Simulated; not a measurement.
# Gap against strain: armchair WS2 nanoribbon (N = 8, bare edges)

Set-up. Plane waves with PAW datasets, PBE, Fermi-Dirac smearing of 0.05 eV, no spin-orbit coupling. The period is scaled from its relaxed value of 5.476 Å and the atoms relax, within the symmetry of the start, at each strain ε (in %); gaps, in eV, are read on a band path.

```
period (Å)  energy (eV a cell)  place of the conduction minimum (Γ = 0, Z = 1)   ε    gap
     5.257              +0.414                                            0.00  −4   0.42
     5.476               0.000                                            0.00   0  0.454
     5.585              +0.090                                            0.00   2  0.467
     5.695              +0.351                                            0.00   4  0.442
     5.804              +0.761                                            0.00   6  0.391
```

One run is withheld: period (Å) = 5.366, with ε = −2. Fit a straight line gap = a + b × ε to the 5 rows shown and predict it.

**Fit.** The means are 1.6 for ε and 0.4348 for gap. The sum of products of deviations is −0.1103 and the sum of squares in ε is 59.2, so b = −0.1103 / 59.2 = −0.001864 and a = 0.4348 − (−0.001864) × 1.6 = 0.4378. The residuals' standard deviation, with 3 degrees of freedom, is σ = 0.034.

**Prediction.** gap = 0.4378 + (−0.001864) × −2 = 0.4415. The run gave 0.439, so the prediction less the run is +0.0025. The standard error of a prediction there, σ√(1 + 1/5 + (−2 − 1.6)²/59.2), is 0.04, and the miss is 0.063 times that, for a point between the fitted rows. With so few rows σ is itself uncertain. The slope is only 0.4 times its own standard error, so the line says little more than the mean does.

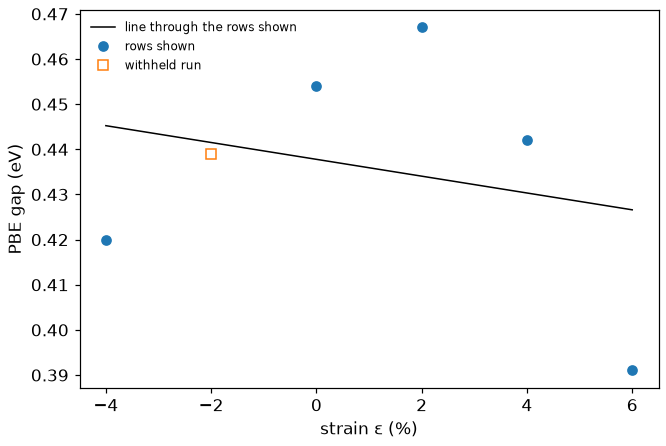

The fitted line, the rows shown and the withheld run.

The gap does not move one way: it turns somewhere between ε = 0 and 4 %, and the true extreme can lie between the rows, beyond the values shown.

**Limits.** Kohn-Sham gaps of a wire among periodic images, which in a check on one flat ribbon (7 Å apart) lowered the gap by 0.2 eV and flattened the slope; the slope b × 100 is a mean deformation potential of the gap, in eV per unit strain. Between neighbouring runs it lies between −2.5 and 0.9 eV, so a bend, a kink or scatter between runs makes one line a rough account. The unstrained row comes from a denser mesh than the others, which shifts its energy a little. Series of this kind are told only where this holds: a gap at every strain (compound wires with polar facets were set aside first). 88 of 101 did.

Measured cost of this study's runs, whether or not they are used above (WS2, 24 atoms, cutoff 420 eV), all on 4 threads of Intel Xeon Platinum 8488C (Sapphire Rapids), shared host:

| run | level | k-mesh | runs | wall time |
| --- | --- | --- | --- | --- |
| cell relaxation | PBE, spin-polarised | 1×1×15 | 1 | 8.4 min |
| SCF, bands and DOS | PBE | 1×1×15 | 1 | 3.5 min |
| relaxation of atoms and bands | PBE, spin-polarised | 1×1×12 | 2 | 8.4 to 8.6 min each |
| relaxation of atoms and bands | PBE, spin-polarised | 1×1×11 | 3 | 9.2 to 11 min each |

[Logs are printed without paths, hosts, clocks, repeated set-up lines and the standing remarks that a program may print on its own settings, such as how far it seeks lower states.]
